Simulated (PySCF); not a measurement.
# C₂H₈GaNSi: NMR shifts at several levels of theory

Aim: compute the NMR shifts of C₂H₈GaNSi (`C=[CH][GaH][NH][SiH3]`) at several levels, and see how far they spread and what each costs.

Programs: PySCF 2.14.0, with density-fitted response routines of our own. Each step states its level of theory. These are calculated values for one molecule in the gas phase, unless marked as measured. Atoms are numbered from 0 throughout.

1 further run of the same task is left out (for a known fault of the program). Runs told in other sessions of the task aren't counted.

**1. Starting geometry**

13 atoms, charge 0, multiplicity 1; geometry from: GFN2-xTB. The atoms were then displaced at random by about 0.01 Å, so the start is not that level's minimum.

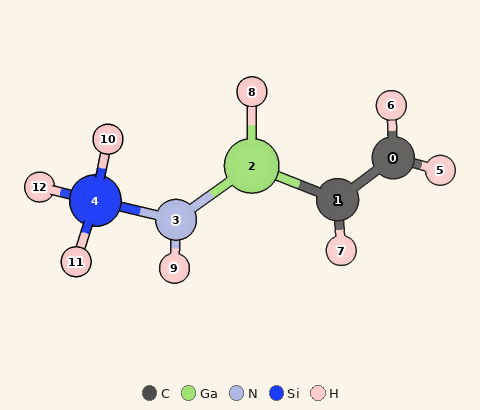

The starting geometry (carbon dark grey, gallium green, nitrogen light blue, silicon blue, hydrogen pink), atoms numbered; sticks join atoms by distance.

**2. Relaxing the molecule at PBE0-D3(BJ)/def2-SVP**

Job settings and geometry (Å):

```
{"job": {"xc": "PBE0", "basis": "def2-SVP", "d3": "d3bj", "grid": 1, "shake": 0.01, "kind": "geom"}, "charge": 0, "multiplicity": 1}
C      3.228070    -0.097960    -0.185180
C      2.049290    -0.635320     0.157890
Ga     0.332540     0.288640    -0.387410
N     -1.280920    -0.348760     0.073000
Si    -2.896270     0.264750    -0.320130
H      4.170660    -0.488140     0.054030
H      3.235970     0.853000    -0.752040
H      2.072200    -1.557030     0.720640
H      0.403020     1.629680    -1.180750
H     -1.349190    -1.241590     0.576680
H     -2.706040     1.652050    -0.746590
H     -3.708980     0.193780     0.914090
H     -3.544540    -0.529980    -1.379560
```

Run with:

```
> OMP_NUM_THREADS=1 python probes_run.py task.json out
```

The driver reads the jobs from task.json and runs them one after another.

Standard output:

```text
step   0  E = -2349.14855167  max force = 0.038458
step   1  E = -2349.15441694  max force = 0.011334
step   2  E = -2349.15539229  max force = 0.003795
step   3  E = -2349.15549392  max force = 0.001271
step   4  E = -2349.15553450  max force = 0.000880
step   5  E = -2349.15555513  max force = 0.000587
step   6  E = -2349.15558535  max force = 0.000843
step   7  E = -2349.15561096  max force = 0.001028
step   8  E = -2349.15563755  max force = 0.000730
step   9  E = -2349.15565501  max force = 0.000320
step  10  E = -2349.15565857  max force = 0.000146
optimisation converged
```

It took 87 s on 1 thread of Arm Neoverse V1, shared host; peak memory 0.55 GiB.

Along the way:

| step | energy from step 0 (eV) | largest force component (eV/Å) |
| --- | --- | --- |
| 0 | 0.0000 | 1.9776 |
| 1 | -0.1596 | 0.5828 |
| 2 | -0.1861 | 0.1951 |
| 3 | -0.1889 | 0.0654 |
| 4 | -0.1900 | 0.0453 |
| 5 | -0.1906 | 0.0302 |
| 6 | -0.1914 | 0.0433 |
| 7 | -0.1921 | 0.0529 |
| 8 | -0.1928 | 0.0375 |
| 9 | -0.1933 | 0.0165 |
| 10 | -0.1934 | 0.0075 |

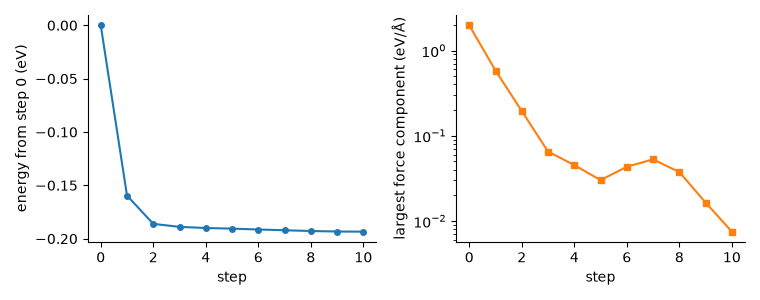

Energy and largest force along the relaxation.

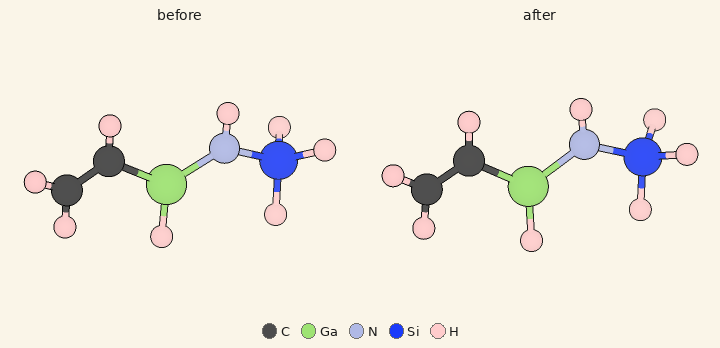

Before and after, at one scale.

Distances of close pairs at the start and the end, largest changes first:

| bond | before (Å) | after (Å) | change (Å) |
| --- | --- | --- | --- |
| C1–Ga2 | 2.024 | 1.946 | -0.078 |
| C0–H5 | 1.048 | 1.097 | +0.049 |
| Ga2–N3 | 1.795 | 1.837 | +0.042 |
| N3–Si4 | 1.772 | 1.737 | -0.035 |
| Si4–H10 | 1.464 | 1.493 | +0.030 |
| Si4–H12 | 1.475 | 1.499 | +0.025 |
| Si4–H11 | 1.479 | 1.500 | +0.020 |
| C1–H7 | 1.080 | 1.098 | +0.018 |

The end geometry stands in the next job.

| at the end point | value |
| --- | --- |
| rotational constants (GHz, main isotopes) | 14.641, 1.011, 0.956 |
| dipole moment (D) | 1.67 |

**3. Nuclear shieldings: PBE0/pcSseg-1**

Job settings and geometry (Å):

```
{"job": {"kind": "nmr", "xc": "PBE0", "basis": "pcSseg-1", "pop": false}, "charge": 0, "multiplicity": 1}
C      3.195090    -0.078099    -0.412325
C      2.000793    -0.600963    -0.100397
Ga     0.350689     0.383897    -0.408116
N     -1.233853    -0.411875     0.070829
Si    -2.847203     0.222618    -0.041772
H      4.137358    -0.613318    -0.240536
H      3.293903     0.918827    -0.859336
H      1.986838    -1.604825     0.344605
H      0.279634     1.814067    -1.032595
H     -1.151369    -1.342247     0.474333
H     -2.754753     1.584918    -0.646619
H     -3.515551     0.334262     1.295957
H     -3.739691    -0.625313    -0.897520
```

With the program's defaults for keys left out, this is: GIAO PBE0/pcSseg-1 NMR shielding, non-relativistic, gas phase.

Standard output:

```text
coarse grid: 49088 points
cycle   1  E = -2349.2375502753  dE = -3.926e-01  |g| = 1.066e+00  |ddm| = 3.349e+00
cycle   2  E = -2349.0855804077  dE =  1.520e-01  |g| = 1.390e+00  |ddm| = 1.281e+00
cycle   3  E = -2349.3471910382  dE = -2.616e-01  |g| = 2.068e-01  |ddm| = 9.130e-01
cycle   4  E = -2349.3562966845  dE = -9.106e-03  |g| = 7.246e-02  |ddm| = 1.904e-01
cycle   5  E = -2349.3571765311  dE = -8.798e-04  |g| = 9.661e-03  |ddm| = 5.146e-02
cycle   6  E = -2349.3571952691  dE = -1.874e-05  |g| = 1.961e-03  |ddm| = 1.077e-02
cycle   7  E = -2349.3571960503  dE = -7.812e-07  |g| = 1.034e-03  |ddm| = 2.640e-03
final grid: 101600 points
cycle   8  E = -2349.3571758719  dE =  4.455e-07  |g| = 1.698e-03  |ddm| = 2.292e-03
cycle   9  E = -2349.3571743767  dE =  1.495e-06  |g| = 2.921e-03  |ddm| = 3.511e-03
cycle  10  E = -2349.3571766238  dE = -2.247e-06  |g| = 2.031e-04  |ddm| = 2.207e-03
cycle  11  E = -2349.3571766348  dE = -1.100e-08  |g| = 1.094e-05  |ddm| = 1.547e-04
cycle  12  E = -2349.3571766348  dE = -2.183e-11  |g| = 3.429e-06  |ddm| = 1.137e-05
converged SCF energy = -2349.3571766348

GIAO shielding tensors (ppm)
atom      isotropic    diamagn.    paramagn.     s11        s22        s33       span
  0 C       32.940     253.134    -220.194    -96.830     37.286    158.365    255.195
  1 C       34.849     260.091    -225.243    -84.049     16.533    172.062    256.111
  2 Ga    1296.228    2641.259   -1345.031   1244.906   1307.552   1336.226     91.320
  3 N      205.944     326.834    -120.890    119.410    241.317    257.107    137.696
  4 Si     401.195     878.085    -476.890    360.461    367.653    475.472    115.011
  5 H       24.448      27.352      -2.903     21.415     23.731     28.200      6.785
  6 H       24.837      30.553      -5.716     20.794     23.798     29.919      9.124
  7 H       24.657      32.126      -7.469     21.690     23.916     28.364      6.673
  8 H       26.086      29.913      -3.827     20.675     21.515     36.068     15.393
  9 H       29.637      33.680      -4.043     21.921     27.943     39.047     17.126
 10 H       26.447      28.562      -2.114     23.056     25.768     30.519      7.463
 11 H       26.369      27.606      -1.237     22.770     24.366     31.970      9.200
 12 H       26.369      27.348      -0.979     22.782     24.353     31.972      9.191
```

Run time: 16 s. Hardware: 1 thread of Arm Neoverse V1, shared host; peak memory 0.87 GiB.

The references, computed at this level on geometries of the same kind, shield at (ppm): 1H TMS 31.27, 13C TMS 184.4, 29Si TMS 352.0, 15N NH3 265.7, 71Ga GaH4- 1710. Their shielding less the atom's gives the shift. The references are single molecules in the gas phase, so shifts against H2O, NH3, PH3, H3PO4 or CFCl3 are not on the usual liquid scales and can be off by tens of ppm. Shifts against hydride references such as AlH4− lie on their own scale. Atoms listed in one row are averaged.

| atoms | environment | σ (ppm) | δ (ppm) |
| --- | --- | --- | --- |
| C0 | terminal =CH2 carbon | 32.9 | 151.5 |
| C1 | alkene CH | 34.8 | 149.6 |
| H5 | hydrogen on a terminal =CH2 carbon | 24.45 | 6.82 |
| H7 | hydrogen on an alkene CH | 24.66 | 6.61 |
| H6 | hydrogen on a terminal =CH2 carbon | 24.84 | 6.43 |
| H8 | hydrogen on a Ga bonded to C, N | 26.09 | 5.18 |
| H10, H11, H12 | hydrogen on a silicon bonded to N | 26.40 | 4.87 |
| H9 | hydrogen on a nitrogen bonded to Ga, Si | 29.64 | 1.63 |
| Ga2 | Ga bonded to C, N, H | 1296 | 414 |
| N3 | nitrogen bonded to Ga, Si, H | 205.9 | 59.7 |
| Si4 | silicon bonded to N, 3 H | 401.2 | -49.2 |

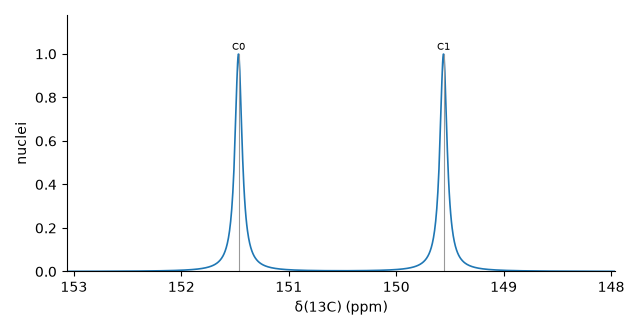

13C lines at the computed shifts, without couplings. Lines are broadened to a width of 0.08 ppm (Lorentzian).

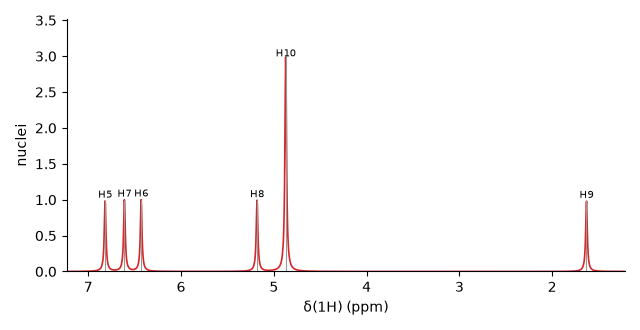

1H lines at the computed shifts, without couplings. Lines are broadened to a width of 0.02 ppm (Lorentzian).

**4. Shielding tensors: mPW1PW91/pcSseg-1**

Same as in step 3 but for these lines:

```diff
@@ -1,2 +1,2 @@
-{"job": {"kind": "nmr", "xc": "PBE0", "basis": "pcSseg-1", "pop": false}, "charge": 0, "multiplicity": 1}
+{"job": {"kind": "nmr", "xc": "mPW1PW91", "basis": "pcSseg-1", "pop": false}, "charge": 0, "multiplicity": 1}
 C      3.195090    -0.078099    -0.412325
```

With the program's defaults for keys left out, this is: GIAO mPW1PW91/pcSseg-1 NMR shielding, non-relativistic, gas phase.

Standard output:

```text
coarse grid: 49088 points
cycle   1  E = -2349.9167732223  dE = -3.910e-01  |g| = 1.059e+00  |ddm| = 3.348e+00
cycle   2  E = -2349.7611574326  dE =  1.556e-01  |g| = 1.390e+00  |ddm| = 1.287e+00
cycle   3  E = -2350.0270157652  dE = -2.659e-01  |g| = 2.072e-01  |ddm| = 9.172e-01
cycle   4  E = -2350.0361928935  dE = -9.177e-03  |g| = 7.197e-02  |ddm| = 1.898e-01
cycle   5  E = -2350.0370524269  dE = -8.595e-04  |g| = 9.751e-03  |ddm| = 5.083e-02
cycle   6  E = -2350.0370713825  dE = -1.896e-05  |g| = 2.046e-03  |ddm| = 1.085e-02
cycle   7  E = -2350.0370722813  dE = -8.988e-07  |g| = 9.797e-04  |ddm| = 2.684e-03
final grid: 101600 points
cycle   8  E = -2350.0370342163  dE =  3.307e-07  |g| = 1.529e-03  |ddm| = 2.159e-03
cycle   9  E = -2350.0370331021  dE =  1.114e-06  |g| = 2.559e-03  |ddm| = 3.140e-03
cycle  10  E = -2350.0370348215  dE = -1.719e-06  |g| = 2.170e-04  |ddm| = 1.962e-03
cycle  11  E = -2350.0370348339  dE = -1.244e-08  |g| = 1.164e-05  |ddm| = 1.616e-04
cycle  12  E = -2350.0370348339  dE = -2.774e-11  |g| = 3.393e-06  |ddm| = 1.214e-05
converged SCF energy = -2350.0370348339

GIAO shielding tensors (ppm)
atom      isotropic    diamagn.    paramagn.     s11        s22        s33       span
  0 C       32.230     253.038    -220.809    -97.934     37.176    157.447    255.381
  1 C       34.169     260.225    -226.056    -84.978     16.368    171.118    256.096
  2 Ga    1292.063    2641.466   -1349.404   1243.716   1301.768   1330.704     86.988
  3 N      205.360     327.047    -121.687    119.445    240.640    255.996    136.551
  4 Si     399.577     878.112    -478.535    359.436    366.819    472.477    113.041
  5 H       24.523      27.380      -2.857     21.486     23.806     28.277      6.790
  6 H       24.911      30.584      -5.673     20.871     23.868     29.993      9.122
  7 H       24.739      32.207      -7.468     21.781     23.996     28.439      6.658
  8 H       26.154      30.002      -3.849     20.733     21.595     36.133     15.400
  9 H       29.709      33.747      -4.038     22.015     28.030     39.082     17.067
 10 H       26.551      28.643      -2.092     23.147     25.877     30.628      7.481
 11 H       26.470      27.672      -1.202     22.887     24.470     32.055      9.167
 12 H       26.470      27.408      -0.938     22.898     24.456     32.057      9.159
```

It took 16 s on 1 thread of Arm Neoverse V1, shared host; peak memory 0.87 GiB.

In short: δ C0 151.3, C1 149.4, Ga2 411, N3 58.8, H5 6.79, H7 6.58 ppm.

**5. Shielding tensors: WP04/pcSseg-1**

Same as in step 4 but for these lines:

```diff
@@ -1,2 +1,2 @@
-{"job": {"kind": "nmr", "xc": "mPW1PW91", "basis": "pcSseg-1", "pop": false}, "charge": 0, "multiplicity": 1}
+{"job": {"kind": "nmr", "xc": "WP04", "basis": "pcSseg-1", "pop": false}, "charge": 0, "multiplicity": 1}
 C      3.195090    -0.078099    -0.412325
```

Method: GIAO WP04/pcSseg-1 NMR shielding, non-relativistic, gas phase.

Standard output:

```text
coarse grid: 49088 points
cycle   1  E = -2367.0125922840  dE = -3.756e-01  |g| = 9.429e-01  |ddm| = 3.375e+00
cycle   2  E = -2366.4920971361  dE =  5.205e-01  |g| = 1.675e+00  |ddm| = 1.813e+00
cycle   3  E = -2367.1683249226  dE = -6.762e-01  |g| = 2.995e-01  |ddm| = 1.433e+00
cycle   4  E = -2367.1900932046  dE = -2.177e-02  |g| = 1.028e-01  |ddm| = 3.160e-01
cycle   5  E = -2367.1926424149  dE = -2.549e-03  |g| = 2.393e-02  |ddm| = 9.643e-02
cycle   6  E = -2367.1927358885  dE = -9.347e-05  |g| = 8.475e-03  |ddm| = 2.225e-02
cycle   7  E = -2367.1927449966  dE = -9.108e-06  |g| = 2.122e-03  |ddm| = 6.835e-03
final grid: 101600 points
cycle   8  E = -2367.1926996169  dE =  2.863e-06  |g| = 4.004e-03  |ddm| = 5.226e-03
cycle   9  E = -2367.1926848433  dE =  1.477e-05  |g| = 8.479e-03  |ddm| = 9.149e-03
cycle  10  E = -2367.1927036234  dE = -1.878e-05  |g| = 6.236e-04  |ddm| = 6.174e-03
cycle  11  E = -2367.1927036965  dE = -7.313e-08  |g| = 5.844e-05  |ddm| = 4.092e-04
cycle  12  E = -2367.1927036975  dE = -9.386e-10  |g| = 1.358e-05  |ddm| = 7.083e-05
converged SCF energy = -2367.1927036975

GIAO shielding tensors (ppm)
atom      isotropic    diamagn.    paramagn.     s11        s22        s33       span
  0 C       25.101     253.488    -228.387   -105.477     34.503    146.275    251.751
  1 C       24.031     260.929    -236.898    -96.076      9.186    158.983    255.059
  2 Ga    1330.013    2647.329   -1317.316   1282.971   1340.491   1366.577     83.606
  3 N      196.978     329.732    -132.754    120.500    232.055    238.378    117.879
  4 Si     392.233     879.883    -487.650    356.758    365.881    454.060     97.302
  5 H       25.212      27.247      -2.035     22.277     24.497     28.863      6.587
  6 H       25.547      31.215      -5.668     21.683     24.500     30.460      8.777
  7 H       25.401      32.727      -7.326     22.299     24.792     29.112      6.813
  8 H       27.104      31.424      -4.321     21.587     22.700     37.024     15.438
  9 H       30.215      34.497      -4.282     22.875     28.702     39.068     16.194
 10 H       27.582      29.674      -2.092     24.182     26.951     31.614      7.432
 11 H       27.448      28.431      -0.983     24.025     25.476     32.843      8.818
 12 H       27.448      28.067      -0.619     24.035     25.464     32.846      8.811
```

It took 16 s on 1 thread of Arm Neoverse V1, shared host; peak memory 0.87 GiB.

In short: δ C1 148.4, C0 147.3, Ga2 337, N3 49.9, H5 6.35, H7 6.16 ppm.

**6. Shielding tensors: B97-2/pcSseg-1**

Same as in step 5 but for these lines:

```diff
@@ -1,2 +1,2 @@
-{"job": {"kind": "nmr", "xc": "WP04", "basis": "pcSseg-1", "pop": false}, "charge": 0, "multiplicity": 1}
+{"job": {"kind": "nmr", "xc": "B97-2", "basis": "pcSseg-1", "pop": false}, "charge": 0, "multiplicity": 1}
 C      3.195090    -0.078099    -0.412325
```

Level: GIAO B97-2/pcSseg-1 NMR shielding, non-relativistic, gas phase.

Standard output:

```text
coarse grid: 49088 points
cycle   1  E = -2350.2487294496  dE = -4.027e-01  |g| = 9.703e-01  |ddm| = 3.346e+00
cycle   2  E = -2350.0757328847  dE =  1.730e-01  |g| = 1.334e+00  |ddm| = 1.290e+00
cycle   3  E = -2350.3492638177  dE = -2.735e-01  |g| = 2.166e-01  |ddm| = 9.447e-01
cycle   4  E = -2350.3596751733  dE = -1.041e-02  |g| = 7.461e-02  |ddm| = 2.057e-01
cycle   5  E = -2350.3606067596  dE = -9.316e-04  |g| = 1.055e-02  |ddm| = 5.391e-02
cycle   6  E = -2350.3606284423  dE = -2.168e-05  |g| = 2.651e-03  |ddm| = 1.170e-02
cycle   7  E = -2350.3606299470  dE = -1.505e-06  |g| = 1.240e-03  |ddm| = 3.330e-03
final grid: 101600 points
cycle   8  E = -2350.3606026248  dE =  7.121e-07  |g| = 2.103e-03  |ddm| = 2.864e-03
cycle   9  E = -2350.3606000036  dE =  2.621e-06  |g| = 3.768e-03  |ddm| = 4.524e-03
cycle  10  E = -2350.3606037841  dE = -3.781e-06  |g| = 2.656e-04  |ddm| = 2.889e-03
cycle  11  E = -2350.3606038026  dE = -1.845e-08  |g| = 1.743e-05  |ddm| = 2.053e-04
cycle  12  E = -2350.3606038027  dE = -7.549e-11  |g| = 4.557e-06  |ddm| = 1.917e-05
converged SCF energy = -2350.3606038027

GIAO shielding tensors (ppm)
atom      isotropic    diamagn.    paramagn.     s11        s22        s33       span
  0 C       36.288     252.968    -216.680    -90.232     41.882    157.213    247.444
  1 C       38.000     260.009    -222.009    -77.835     21.206    170.630    248.466
  2 Ga    1305.509    2642.449   -1336.940   1253.823   1315.870   1346.834     93.011
  3 N      205.813     327.014    -121.201    122.156    240.703    254.579    132.423
  4 Si     406.941     878.211    -471.270    368.033    374.877    477.914    109.880
  5 H       24.635      27.412      -2.777     21.626     23.908     28.372      6.746
  6 H       25.026      30.718      -5.692     21.077     23.973     30.027      8.950
  7 H       24.863      32.270      -7.407     21.975     24.144     28.469      6.494
  8 H       26.275      30.203      -3.928     20.861     21.738     36.226     15.364
  9 H       29.809      33.862      -4.054     22.208     28.129     39.089     16.880
 10 H       26.677      28.810      -2.132     23.290     26.009     30.734      7.444
 11 H       26.580      27.800      -1.219     23.008     24.588     32.144      9.136
 12 H       26.580      27.527      -0.946     23.020     24.575     32.147      9.127
```

Wall time 16 s (1 thread of Arm Neoverse V1, shared host); peak memory 0.87 GiB.

In short: δ C0 147.4, C1 145.7, Ga2 401, N3 57.1, H5 6.74, H7 6.51 ppm.

**7. Nuclear shieldings: BHandHLYP/pcSseg-1**

Same as in step 6 but for these lines:

```diff
@@ -1,2 +1,2 @@
-{"job": {"kind": "nmr", "xc": "B97-2", "basis": "pcSseg-1", "pop": false}, "charge": 0, "multiplicity": 1}
+{"job": {"kind": "nmr", "xc": "BHandHLYP", "basis": "pcSseg-1", "pop": false}, "charge": 0, "multiplicity": 1}
 C      3.195090    -0.078099    -0.412325
```

Method: GIAO BHandHLYP/pcSseg-1 NMR shielding, non-relativistic, gas phase.

Standard output:

```text
coarse grid: 49088 points
cycle   1  E = -2349.7000982679  dE = -3.993e-01  |g| = 8.406e-01  |ddm| = 3.284e+00
cycle   2  E = -2349.6846052608  dE =  1.549e-02  |g| = 8.694e-01  |ddm| = 8.448e-01
cycle   3  E = -2349.7802588751  dE = -9.565e-02  |g| = 9.176e-02  |ddm| = 5.087e-01
cycle   4  E = -2349.7817364562  dE = -1.478e-03  |g| = 4.652e-02  |ddm| = 9.277e-02
cycle   5  E = -2349.7821502398  dE = -4.138e-04  |g| = 5.638e-03  |ddm| = 3.222e-02
cycle   6  E = -2349.7821557263  dE = -5.486e-06  |g| = 1.560e-03  |ddm| = 6.405e-03
final grid: 101600 points
cycle   7  E = -2349.7821364511  dE = -2.758e-07  |g| = 1.239e-03  |ddm| = 2.357e-03
cycle   8  E = -2349.7821365334  dE = -8.223e-08  |g| = 1.105e-03  |ddm| = 1.663e-03
cycle   9  E = -2349.7821368169  dE = -2.836e-07  |g| = 9.686e-05  |ddm| = 7.658e-04
cycle  10  E = -2349.7821368191  dE = -2.196e-09  |g| = 2.570e-05  |ddm| = 8.752e-05
cycle  11  E = -2349.7821368193  dE = -1.910e-10  |g| = 7.554e-06  |ddm| = 2.448e-05
converged SCF energy = -2349.7821368193

GIAO shielding tensors (ppm)
atom      isotropic    diamagn.    paramagn.     s11        s22        s33       span
  0 C       31.249     252.773    -221.524   -107.268     42.425    158.591    265.859
  1 C       33.467     260.105    -226.638    -93.065     18.887    174.578    267.643
  2 Ga    1356.145    2640.998   -1284.854   1303.203   1363.818   1401.413     98.210
  3 N      212.269     327.808    -115.539    133.096    244.856    258.857    125.761
  4 Si     409.985     876.632    -466.646    371.517    379.277    479.162    107.646
  5 H       24.765      27.405      -2.641     21.599     23.839     28.856      7.257
  6 H       25.130      30.734      -5.604     21.069     23.938     30.382      9.313
  7 H       24.977      32.254      -7.277     22.191     24.053     28.688      6.497
  8 H       26.498      30.239      -3.741     20.928     22.008     36.558     15.630
  9 H       30.118      33.946      -3.828     22.119     28.402     39.832     17.714
 10 H       26.876      28.833      -1.957     23.407     26.189     31.033      7.626
 11 H       26.830      27.861      -1.031     23.247     24.818     32.424      9.177
 12 H       26.829      27.601      -0.772     23.257     24.803     32.427      9.170
```

Wall time 16 s (1 thread of Arm Neoverse V1, shared host); peak memory 0.84 GiB.

This run: δ C0 152.7, C1 150.5, Ga2 392, N3 52.8, H5 6.68, H7 6.47 ppm.

**8. Nuclear shieldings: CAM-B3LYP/pcSseg-1**

Same as in step 7 but for these lines:

```diff
@@ -1,2 +1,2 @@
-{"job": {"kind": "nmr", "xc": "BHandHLYP", "basis": "pcSseg-1", "pop": false}, "charge": 0, "multiplicity": 1}
+{"job": {"kind": "nmr", "xc": "CAM-B3LYP", "basis": "pcSseg-1", "pop": false}, "charge": 0, "multiplicity": 1}
 C      3.195090    -0.078099    -0.412325
```

Method: GIAO CAM-B3LYP/pcSseg-1 NMR shielding, non-relativistic, gas phase.

Standard output:

```text
coarse grid: 49088 points
cycle   1  E = -2349.8519202852  dE = -3.802e-01  |g| = 1.043e+00  |ddm| = 3.293e+00
cycle   2  E = -2349.7959924342  dE =  5.593e-02  |g| = 1.188e+00  |ddm| = 1.038e+00
cycle   3  E = -2349.9604893736  dE = -1.645e-01  |g| = 1.115e-01  |ddm| = 6.485e-01
cycle   4  E = -2349.9626199372  dE = -2.131e-03  |g| = 5.745e-02  |ddm| = 1.069e-01
cycle   5  E = -2349.9632177379  dE = -5.978e-04  |g| = 6.882e-03  |ddm| = 3.641e-02
cycle   6  E = -2349.9632261770  dE = -8.439e-06  |g| = 2.268e-03  |ddm| = 8.446e-03
final grid: 101600 points
cycle   7  E = -2349.9631928152  dE = -4.740e-07  |g| = 1.973e-03  |ddm| = 3.486e-03
cycle   8  E = -2349.9631928793  dE = -6.408e-08  |g| = 1.929e-03  |ddm| = 2.622e-03
cycle   9  E = -2349.9631937351  dE = -8.558e-07  |g| = 2.337e-04  |ddm| = 1.285e-03
cycle  10  E = -2349.9631937469  dE = -1.184e-08  |g| = 3.545e-05  |ddm| = 1.700e-04
cycle  11  E = -2349.9631937473  dE = -3.893e-10  |g| = 1.153e-05  |ddm| = 4.583e-05
converged SCF energy = -2349.9631937473

GIAO shielding tensors (ppm)
atom      isotropic    diamagn.    paramagn.     s11        s22        s33       span
  0 C       28.793     252.320    -223.527   -106.427     35.622    157.183    263.610
  1 C       29.644     258.969    -229.325    -94.432     11.965    171.398    265.831
  2 Ga    1270.454    2641.393   -1370.939   1238.990   1270.141   1302.231     63.241
  3 N      205.020     326.098    -121.078    118.775    240.382    255.904    137.129
  4 Si     396.222     877.626    -481.403    355.497    362.529    470.641    115.144
  5 H       24.628      27.283      -2.655     21.597     23.864     28.422      6.825
  6 H       24.981      30.722      -5.741     20.959     23.915     30.069      9.110
  7 H       24.806      31.941      -7.135     21.873     24.009     28.535      6.663
  8 H       26.136      30.213      -4.077     20.709     21.600     36.099     15.390
  9 H       29.716      33.582      -3.867     22.127     28.059     38.960     16.833
 10 H       26.596      28.724      -2.129     23.220     25.911     30.655      7.435
 11 H       26.569      27.739      -1.170     23.002     24.592     32.112      9.110
 12 H       26.568      27.473      -0.905     23.013     24.577     32.113      9.101
```

Wall time 23 s (1 thread of Arm Neoverse V1, shared host); peak memory 0.89 GiB.

This run: δ C0 153.7, C1 152.8, Ga2 436, N3 62.3, H5 6.70, H7 6.52 ppm.

(Continued in part 2 of 2.)
